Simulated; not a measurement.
# linear Pt chain, moments started antiparallel: one chain at several levels of theory, part 2 of 4

How many channels does the linear Pt chain, moments started antiparallel carry, and how sure is the answer?

DFT PBE, plane waves, PAW; relaxation of a chain's period (the session's first sound run).

So far. Step 2 (The relaxed wire, level PBE, cutoff 420 eV): The cell's length comes to 4.702 Å with no moment. The two atoms stand evenly on a line, so the true period is half of it.

## Step 3: The perfect wire, level PBE, k-mesh 1×1×18

This step: DFT PBE, plane waves, PAW; channels and complex bands of a perfect chain.

At the relaxed period the Bloch states of the perfect chain are found at each energy: those that move forward count the open channels, and those that decay describe how a disturbance dies away inside the wire itself. An energy step of 0.035 eV is under the 0.039 eV that the program asks for its thermal average at 300 K.

input.yaml reads:

```yaml
crystal:
  lattice:
    - [7.5, 0.0, 0.0]
    - [0.0, 7.5, 0.0]
    - [0.0, 0.0, 4.7018463815]
  atoms:
    - { symbol: Pt, position: [0.5, 0.5, 0.0] }
    - { symbol: Pt, position: [0.5, 0.5, 0.5] }
kpoints:
  mp_grid: { grid: [1, 1, 18] }
  band_path: { path: ["Γ", Z], npoints: 60 }
scf:
  occupations: { method: fermi_dirac, width: 0.05 }
hamiltonian:
  xc: pbe
output:
  transmission:
    e_range: [-2, 2]
    de: 0.035
    kmesh: [1, 1]
    reduced_basis: true
    leads: [[0, 0]]
  dos: { projected: true, e_range: [-6, 4] }
  write_potential: true
  write_density: true
  volumetric_format: npy
  elf: true
```

Command:

```bash
$ dft run input.yaml --threads 4 --pin off --max-ram 8192MiB --backend cpu --events-out ev --progress --plain --runs-dir out
```

Numbers of over 12 decimals in the logs are rounded to 6 here.

The log of the run:

```text
[...]
Crystal: 2 atoms, lattice volume = 264.479 Å³
Basis set: ecut = 420 eV, 5191 PW (Γ)
Bands: 22, of which v1, the nominal top of the filled ones, is band 18 counted from 1 (17 counted from 0)
Symmetry: 32 space group operations
[...]
k-points: 10 of 18
[...]
SCF iter   1: F=—  HF=-25040.838904 eV  |F-HF|=—  |Δ(HF+E_count)|=         —  Δρ=6.35e-3  dr2=6.24e-2  ethr=1.77e-3  ⟨swp⟩=6.3  Hψ=1044  notcnv=0
[...]
SCF iter   6: F=-25040.844229 eV  HF=-25040.844229 eV  |F-HF|=7.36e-9  |Δ(HF+E_count)|=   1.01e-7  Δρ=7.44e-7  dr2=1.62e-9  ethr=2.78e-10  ⟨swp⟩=4.9  Hψ=729  notcnv=0
SCF 1 converged in 6 iterations: F = -25040.844229 eV  dr2 = 1.62e-9
[...]
NSCF: frozen V_eff on 61 k-points
transmission: 6 of 36 steps passed
transmission: 12 of 36 steps passed
[...]
transmission: 36 of 36 steps passed
WARN: The output density's exchange-correlation potential varies sharply where the density is thin. Do not read a vacuum level from v_tot or v_xc, or from such a field of the output density. On a cell that repeats whose density bears no net charge and no dipole along the vacuum's axis use v_es (v_loc + v_h of the components); under efield.dipole_correction with no amplitude use v_es + v_field, which holds any externa [...]
SCF converged after 6 iterations
Free energy (F): -25040.844229 eV
[...]
Internal energy: -25040.828223 eV  (E = F + TS)
E sigma→0 (E₀):  -25040.836226 eV
Entropy (-TS):   -0.016006 eV (-8.003 meV/atom)
Fermi energy:    -2.795701 eV
[...]
--- Band table (eV; the first three rows and the last of 10) ---
  k-point 0: bands = [... 14 lower, -3.2536, -3.2528, -2.4469, -1.8754, -1.8754, 0.7791, 0.7791, 2.3744]
  k-point 1: bands = [... 14 lower, -3.2633, -3.2624, -2.4765, -1.9631, -1.9631, 0.8506, 0.8506, 2.1206]
  k-point 2: bands = [... 14 lower, -3.2920, -3.2911, -2.5648, -2.2010, -2.2010, 1.0420, 1.0420, 1.4819]
  k-point 9: bands = [... 14 lower, -3.8553, -3.8553, -3.8527, -3.8527, -3.3718, -3.3718, 3.5252, 3.5252]
--- Transmission ---
  basis      : 497 plane waves across, 6 finite elements along
  points     : 1, standing for a mesh of 1 x 1
  filling    : by the input's occupations and mesh, since the crystals that have channels conduct as metals do. If one of these is a semiconductor, that mesh has misplaced its level
  energies   : 115 from -2.000000 to 1.990000 eV about the Fermi level, 0.035000 eV apart; the leads are filled to 0.000000 eV, and channels, transmission and decay are at -0.005000 eV
  crystal 0  : Pt2, at the sites [0, 0], period 4.7018 Å: whole cells are its period
    offset         : up to 0.0000 Å between an atom of the period and one for which it stands
    filled         : 11.9 meV under the level at which it is neutral
    channels       : 4.000000e0 a spin
    conductance    : 5.5098e14 S/m² at 300 K; may be off by some 0.0 % by where its bands' edges are placed, 0.0 % from the distance to neutral
```

The job ended after 16 s (4 threads of Arm Neoverse V1, shared host; peak memory 0.52 GiB; 53 s of CPU time).

Numbers from this step:

- energy at zero smearing: -25040.8362 eV
- channels at the energy nearest the Fermi level, one spin: 4
- conductance of the lead as this run defines it: 4.000 G₀
- band gap: 0 eV

The open channels of the lead, one spin by energy, zero at the Fermi level:

| energy (eV) | open channels of the lead, one spin |
| --- | --- |
| -2.0000 | 3 |
| -1.7550 | 4 |
| -1.5100 | 6 |
| -1.2650 | 6 |
| -0.9850 | 6 |
| -0.7400 | 6 |
| -0.4950 | 6 |
| -0.2500 | 4 |
| -0.0050 | 4 |
| 0.2400 | 4 |
| 0.4850 | 3 |
| 0.7650 | 3 |
| 1.0100 | 1 |
| 1.2550 | 1 |
| 1.5000 | 1 |
| 1.7450 | 1 |

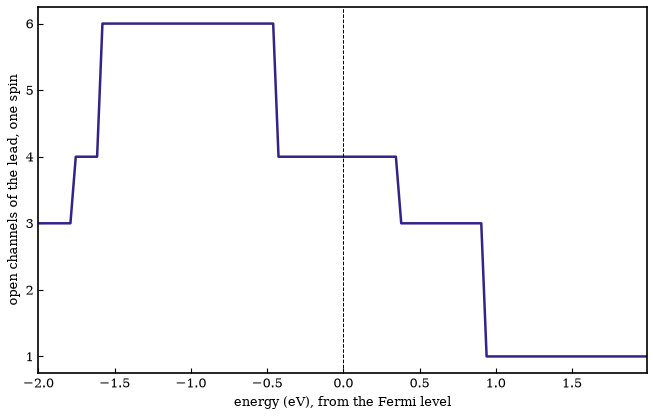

Open channels of the lead, one spin, plotted against energy.

The slowest values at each energy, most degenerate partners merged, listed up to 1.5 1/Å. Im kz of the slowest decaying states against energy, zero at the Fermi level:

| energy (eV) | decay 1 (Å⁻¹) | decay 2 (Å⁻¹) | decay 3 (Å⁻¹) | decay 4 (Å⁻¹) |
| --- | --- | --- | --- | --- |
| -2.000 | 0.279 | 0.511 | 0.515 | 1.42 |
| -1.510 | 1.37 | 1.38 | - | - |
| -0.985 | 1.32 | 1.33 | 1.48 | - |
| -0.495 | 1.28 | 1.28 | 1.43 | - |
| -0.005 | 0.470 | 0.470 | 1.23 | 1.23 |
| 0.485 | 0.158 | 0.635 | 0.636 | 1.17 |
| 1.010 | 0.0730 | 0.338 | 0.746 | 0.746 |
| 1.500 | 0.169 | 0.431 | 0.819 | 0.819 |

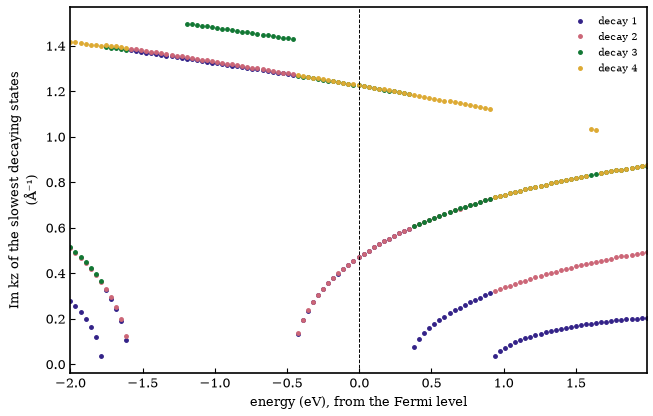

Im kz of the slowest decaying states against energy.

The electronic bands at the labelled points (eV, zero at the Fermi level):

| point | band 16 | band 17 | band 18 | band 19 | band 20 | band 21 | band 22 |
| --- | --- | --- | --- | --- | --- | --- | --- |
| Γ | -0.46 | 0.35 | 0.92 | 0.92 | 3.57 | 3.57 | 5.17 |
| Z | -1.06 | -1.06 | -1.06 | -0.58 | -0.58 | 6.32 | 6.32 |

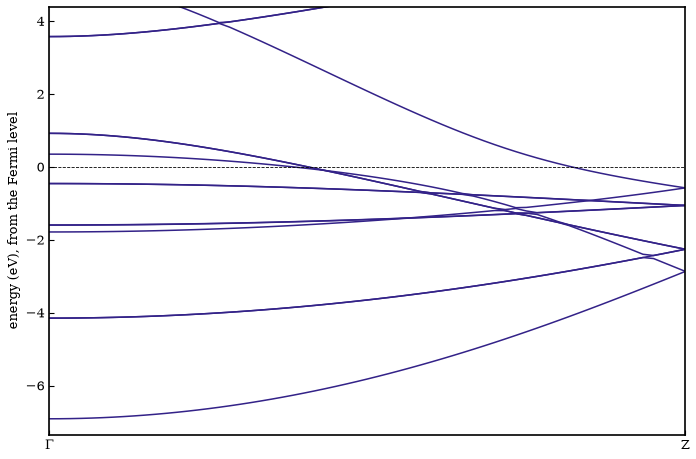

Electronic bands along the path.

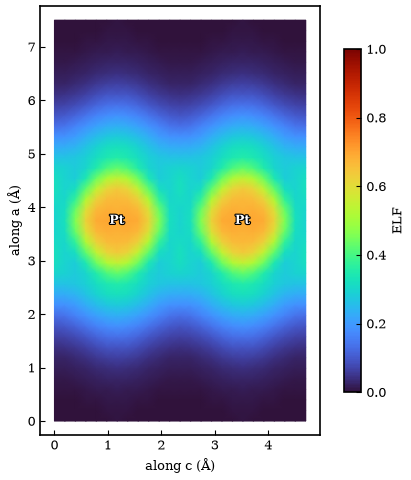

ELF in the ca plane at fractional y = 0.500, with atoms of Pt within 0.2 Å of it. It is the smooth field of the valence electrons, not physical close to the nuclei. The map starts off the cell's origin, so that atoms lie inside it.

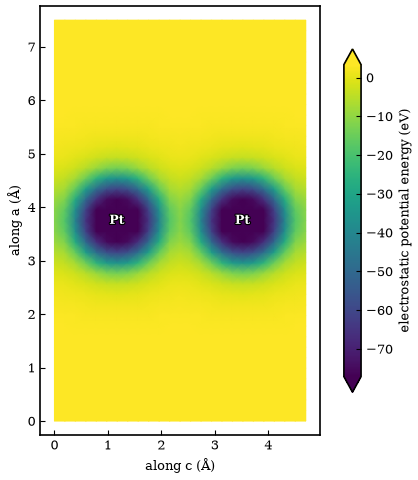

Electrostatic potential energy in the ca plane at fractional y = 0.500, with atoms of Pt within 0.2 Å of it. With pseudopotentials it is smooth inside the atoms' cores, unlike the true potential. The map starts off the cell's origin, so that atoms lie inside it.

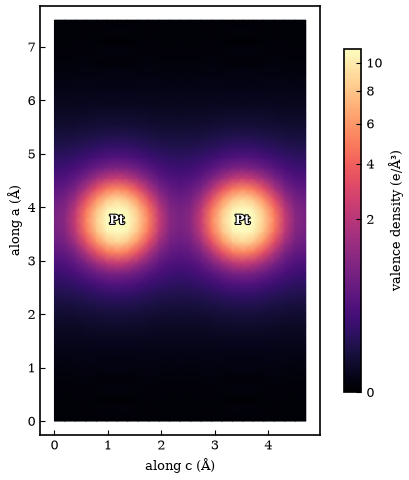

Valence density in the ca plane at fractional y = 0.500, with atoms of Pt within 0.2 Å of it. It is the smooth field of the valence electrons, not physical close to the nuclei. The map starts off the cell's origin, so that atoms lie inside it. The colour scale is stretched toward low values.

By hand: the program gives 5.5098 × 10^14 S/m² over the cell's cross-section of 56.25 Å² = 5.625 × 10^-19 m², so one cell conducts 3.099 × 10^-4 S. Divided by G0 = 2e²/h = 7.748 × 10^-5 S this is 4.00 G0, a resistance of 3.23 kΩ.

At the computed energy nearest the Fermi level there are 4 channels a spin, and the thermal average gives 4.00 G₀.

## Step 4: The relaxed wire

This step: DFT LDA, plane waves, PAW; relaxation of a chain's period.

The relaxation is repeated under another functional. LDA has no gradient terms and tends to overbind, so it marks the short end of the likely bond lengths.

input.yaml reads:

```yaml
crystal:
  lattice:
    - [7.5, 0.0, 0.0]
    - [0.0, 7.5, 0.0]
    - [0.0, 0.0, 5.168]
  atoms:
    - { symbol: Pt, position: [0.5, 0.5, 0.0], spin: 0.6 }
    - { symbol: Pt, position: [0.5, 0.5, 0.5], spin: -0.6 }
magnetization:
  spin_polarized: true
kpoints:
  mp_grid: { grid: [1, 1, 16] }
scf:
  occupations: { method: fermi_dirac, width: 0.05 }
hamiltonian:
  xc: lda
relax:
  cell: { fix: [a, b, alpha, beta, gamma] }
  max_steps: 60
```

The log of the run:

```text
[...]
Crystal: 2 atoms, lattice volume = 290.700 Å³
Basis set: ecut = 420 eV, 5729 PW (Γ)
Bands: 23, of which v1, the nominal top of the filled ones, is band 18 counted from 1 (17 counted from 0)
Symmetry: 16 space group operations
[...]
k-points: 9 of 16
[...]
Starting moments: Σ|m| = 1.2 μB on 2 of 2 sites
[...]
0.000000      -0.094691       0.000000
        0.000000       0.000000       0.008229
  P = ⅓ Tr σ = -0.0604 GPa (-0.604 kbar)
--- Relaxed structure (5 steps of the walk, 5 accepted, 1 SCFs on fresh bases) ---
[...]
cell:  # Å, volume = 259.0440 Å³
    - [7.5, 0.0, 0.0]
    - [0.0, 7.5, 0.0]
    - [0.0, 0.0, 4.605227]
  atoms:
    - { symbol: Pt, position: [0.5, 0.5, 0.0] }
    - { symbol: Pt, position: [0.5, 0.5, 0.5] }
[key lines of the parts left out:]
SCF converged after 6 iterations
Magnetization: 0.0000 μB (18.0000 up, 18.0000 down)
Free energy (F): -24483.273816 eV
Fermi energy:    -2.961782 eV
```

Wall time 7.7 s (4 threads); peak memory 0.54 GiB; 26 s of CPU time.

Relaxation path:

| step | energy less that of the first step (eV) | largest force component (eV/Å) | pressure (GPa) | volume (Å³) |
| --- | --- | --- | --- | --- |
| 1 | 0.0000 | 0.0000 | -2.82 | 290.70 |
| 2 | -0.6584 | 0.0000 | -2.16 | 276.53 |
| 3 | -1.0336 | 0.0000 | -0.60 | 262.36 |
| 4 | -1.0463 | 0.0000 | 0.24 | 257.42 |
| 5 | -1.0508 | 0.0000 | -0.06 | 259.04 |
| 6* | -1.0488 | 0.0000 | -0.06 | 259.04 |

Relaxation steps marked * repeat the geometry before them on a plane-wave basis chosen anew for their cell, so energy and pressure can jump there.

Forces are held to the 16 operations that the run works with; a distortion that breaks them can't arise in this run.

| cell as run | before | after | change |
| --- | --- | --- | --- |
| c (Å) | 5.168 | 4.605 | -10.9 % |

The relaxed structure:

```xyz
2
Lattice="7.5000 0.0000 0.0000 0.0000 7.5000 0.0000 0.0000 0.0000 4.6052" Properties=species:S:1:pos:R:3
Pt    3.7500    3.7500    0.0000
Pt    3.7500    3.7500    2.3026
```

The cell's length comes to 4.605 Å, -2.1 % against the first run, with no moment. The two atoms stand evenly on a line, so the true period is half of it.

## Step 5: The wire at its relaxed period, level LDA, k-mesh 1×1×18

This step: DFT LDA, plane waves, PAW; channels and complex bands of a perfect chain.

The channels are counted again under LDA, at the period that it gave.

input.yaml reads:

```yaml
crystal:
  lattice:
    - [7.5, 0.0, 0.0]
    - [0.0, 7.5, 0.0]
    - [0.0, 0.0, 4.605226575]
  atoms:
    - { symbol: Pt, position: [0.5, 0.5, 0.0] }
    - { symbol: Pt, position: [0.5, 0.5, 0.5] }
kpoints:
  mp_grid: { grid: [1, 1, 18] }
  band_path: { path: ["Γ", Z], npoints: 60 }
scf:
  occupations: { method: fermi_dirac, width: 0.05 }
hamiltonian:
  xc: lda
output:
  transmission:
    e_range: [-2, 2]
    de: 0.035
    kmesh: [1, 1]
    reduced_basis: true
    leads: [[0, 0]]
  dos: { projected: true, e_range: [-6, 4] }
```

The log of the run:

```text
[...]
Crystal: 2 atoms, lattice volume = 259.044 Å³
Basis set: ecut = 420 eV, 5111 PW (Γ)
Bands: 22, of which v1, the nominal top of the filled ones, is band 18 counted from 1 (17 counted from 0)
Symmetry: 32 space group operations
[...]
k-points: 10 of 18
[...]
k-point 9: bands = [... 14 lower, -4.1309, -4.1309, -4.1284, -4.1284, -3.6836, -3.6836, 3.3764, 3.3764]
--- Transmission ---
  basis      : 497 plane waves across, 6 finite elements along
  points     : 1, standing for a mesh of 1 x 1
[...]
crystal 0  : Pt2, at the sites [0, 0], period 4.6052 Å: whole cells are its period
[...]
filled         : 7.2 meV under the level at which it is neutral
    channels       : 4.000000e0 a spin
[...]
[key lines of the parts left out:]
SCF converged after 6 iterations
Free energy (F): -24483.276186 eV
Fermi energy:    -2.983216 eV
```

Wall time 16 s (4 threads); peak memory 0.51 GiB.

Open channels of the lead, one spin against energy, zero at the Fermi level:

| energy (eV) | open channels of the lead, one spin |
| --- | --- |
| -2.0000 | 4 |
| -1.7550 | 4 |
| -1.5100 | 6 |
| -1.2650 | 6 |
| -0.9850 | 6 |
| -0.7400 | 6 |
| -0.4950 | 6 |
| -0.2500 | 4 |
| -0.0050 | 4 |
| 0.2400 | 4 |
| 0.4850 | 3 |
| 0.7650 | 3 |
| 1.0100 | 3 |
| 1.2550 | 1 |
| 1.5000 | 1 |
| 1.7450 | 1 |

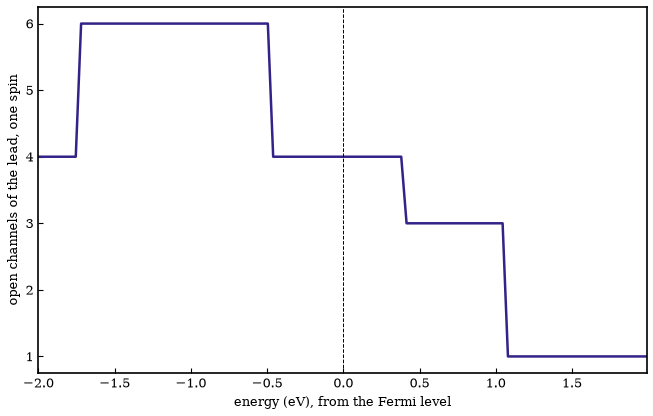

Open channels of the lead, one spin against energy.

At the computed energy nearest the Fermi level there are 4 channels a spin, and the thermal average gives 4.00 G₀.

## Step 6: Relaxation of atoms and period

This step: DFT PBEsol, plane waves, PAW; relaxation of a chain's period.

The relaxation is repeated under another functional. PBEsol weakens PBE's gradient terms and usually lands between LDA and PBE.

input.yaml reads:

```yaml
crystal:
  lattice:
    - [7.5, 0.0, 0.0]
    - [0.0, 7.5, 0.0]
    - [0.0, 0.0, 5.168]
  atoms:
    - { symbol: Pt, position: [0.5, 0.5, 0.0], spin: 0.6 }
    - { symbol: Pt, position: [0.5, 0.5, 0.5], spin: -0.6 }
magnetization:
  spin_polarized: true
kpoints:
  mp_grid: { grid: [1, 1, 16] }
scf:
  occupations: { method: fermi_dirac, width: 0.05 }
hamiltonian:
  xc: pbesol
relax:
  cell: { fix: [a, b, alpha, beta, gamma] }
  max_steps: 60
```

The log of the run:

```text
[...]
Crystal: 2 atoms, lattice volume = 290.700 Å³
Basis set: ecut = 420 eV, 5729 PW (Γ), exchange–correlation on 108×108×72 points (8 copies of the dense FFT grid, shifted against one another)
Bands: 23, of which v1, the nominal top of the filled ones, is band 18 counted from 1 (17 counted from 0)
Symmetry: 16 space group operations
[...]
0.000000      -0.093226       0.000000
        0.000000       0.000000      -0.001488
  P = ⅓ Tr σ = -0.0626 GPa (-0.626 kbar)
--- Relaxed structure (5 steps of the walk, 5 accepted, 1 SCFs on fresh bases) ---
[...]
cell:  # Å, volume = 261.1624 Å³
    - [7.5, 0.0, 0.0]
    - [0.0, 7.5, 0.0]
    - [0.0, 0.0, 4.642886]
  atoms:
    - { symbol: Pt, position: [0.5, 0.5, 0.0] }
    - { symbol: Pt, position: [0.5, 0.5, 0.5] }
[key lines of the parts left out:]
SCF converged after 7 iterations
Magnetization: 0.0000 μB (18.0000 up, 18.0000 down)
Free energy (F): -24761.456690 eV
Fermi energy:    -2.789348 eV
```

Elapsed: 10 s, on 4 threads; peak memory 0.59 GiB; 32 s of CPU time.

Relaxation path:

| step | energy less that of the first step (eV) | largest force component (eV/Å) | pressure (GPa) | volume (Å³) |
| --- | --- | --- | --- | --- |
| 1 | 0.0000 | 0.0000 | -2.55 | 290.70 |
| 2 | -0.5950 | 0.0000 | -1.83 | 276.22 |
| 3 | -0.8755 | 0.0000 | -0.21 | 262.05 |
| 4 | -0.8766 | 0.0000 | 0.00 | 260.81 |
| 5 | -0.8768 | 0.0000 | -0.06 | 261.16 |
| 6* | -0.8739 | 0.0000 | -0.06 | 261.16 |

Relaxation steps marked * repeat the geometry before them on a plane-wave basis chosen anew for their cell, so energy and pressure can jump there.

Forces are held to the 16 operations that the run works with; a distortion that breaks them can't arise in this run.

| cell as run | before | after | change |
| --- | --- | --- | --- |
| c (Å) | 5.168 | 4.643 | -10.2 % |

The relaxed structure:

```cif
data_structure
_symmetry_space_group_name_H-M 'P 1'
_symmetry_Int_Tables_number 1
_cell_length_a 7.5000
_cell_length_b 7.5000
_cell_length_c 4.6429
_cell_angle_alpha 90.000
_cell_angle_beta 90.000
_cell_angle_gamma 90.000
_cell_volume 261.16
loop_
_atom_site_label
_atom_site_type_symbol
_atom_site_fract_x
_atom_site_fract_y
_atom_site_fract_z
_atom_site_occupancy
Pt1 Pt 0.50000 0.50000 0.00000 1
Pt2 Pt 0.50000 0.50000 0.50000 1
```

The cell's length comes to 4.643 Å, -1.3 % against the first run, with no moment. The two atoms stand evenly on a line, so the true period is half of it.

## Step 7: The perfect wire, level PBEsol, k-mesh 1×1×18

This step: DFT PBEsol, plane waves, PAW; channels and complex bands of a perfect chain.

The channels are counted again under PBEsol, at the period that it gave.

input.yaml reads:

```yaml
crystal:
  lattice:
    - [7.5, 0.0, 0.0]
    - [0.0, 7.5, 0.0]
    - [0.0, 0.0, 4.642886442]
  atoms:
    - { symbol: Pt, position: [0.5, 0.5, 0.0] }
    - { symbol: Pt, position: [0.5, 0.5, 0.5] }
kpoints:
  mp_grid: { grid: [1, 1, 18] }
  band_path: { path: ["Γ", Z], npoints: 60 }
scf:
  occupations: { method: fermi_dirac, width: 0.05 }
hamiltonian:
  xc: pbesol
output:
  transmission:
    e_range: [-2, 2]
    de: 0.035
    kmesh: [1, 1]
    reduced_basis: true
    leads: [[0, 0]]
  dos: { projected: true, e_range: [-6, 4] }
```

The log of the run:

```text
[...]
Crystal: 2 atoms, lattice volume = 261.162 Å³
Basis set: ecut = 420 eV, 5127 PW (Γ)
Bands: 22, of which v1, the nominal top of the filled ones, is band 18 counted from 1 (17 counted from 0)
Symmetry: 32 space group operations
[...]
k-points: 10 of 18
[...]
k-point 9: bands = [... 14 lower, -3.9219, -3.9219, -3.9194, -3.9194, -3.4499, -3.4499, 3.5927, 3.5927]
--- Transmission ---
  basis      : 497 plane waves across, 6 finite elements along
  points     : 1, standing for a mesh of 1 x 1
[...]
crystal 0  : Pt2, at the sites [0, 0], period 4.6429 Å: whole cells are its period
[...]
filled         : 7.5 meV under the level at which it is neutral
    channels       : 4.000000e0 a spin
[...]
[key lines of the parts left out:]
SCF converged after 6 iterations
Free energy (F): -24761.459397 eV
Fermi energy:    -2.799727 eV
```

Elapsed: 16 s, on 4 threads; peak memory 0.51 GiB; 52 s of CPU time.

The open channels of the lead, one spin by energy, zero at the Fermi level:

| energy (eV) | open channels of the lead, one spin |
| --- | --- |
| -2.000 | 3 |
| -1.790 | 4 |
| -1.615 | 6 |
| -1.405 | 6 |
| -1.195 | 6 |
| -0.985 | 6 |
| -0.810 | 6 |
| -0.600 | 6 |
| -0.390 | 4 |
| -0.215 | 4 |
| -0.005 | 4 |
| 0.205 | 4 |
| 0.415 | 3 |
| 0.590 | 3 |
| 0.800 | 3 |
| 1.010 | 1 |
| 1.185 | 1 |
| 1.395 | 1 |
| 1.605 | 1 |
| 1.815 | 1 |

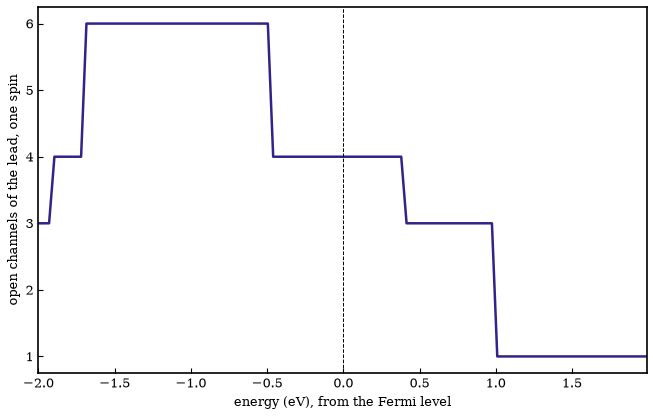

Open channels of the lead, one spin, plotted against energy.

At the computed energy nearest the Fermi level there are 4 channels a spin, and the thermal average gives 4.00 G₀.

(Continued in part 3 of 4.)

[Logs are printed without paths, hosts, clocks, repeated set-up lines and the standing remarks that a program may print on its own settings, such as how far it seeks lower states.]

[Hosts, paths, dates, database ids (printed as entryN), source tags and the programs' standing remarks are cut or masked in the printed files.]
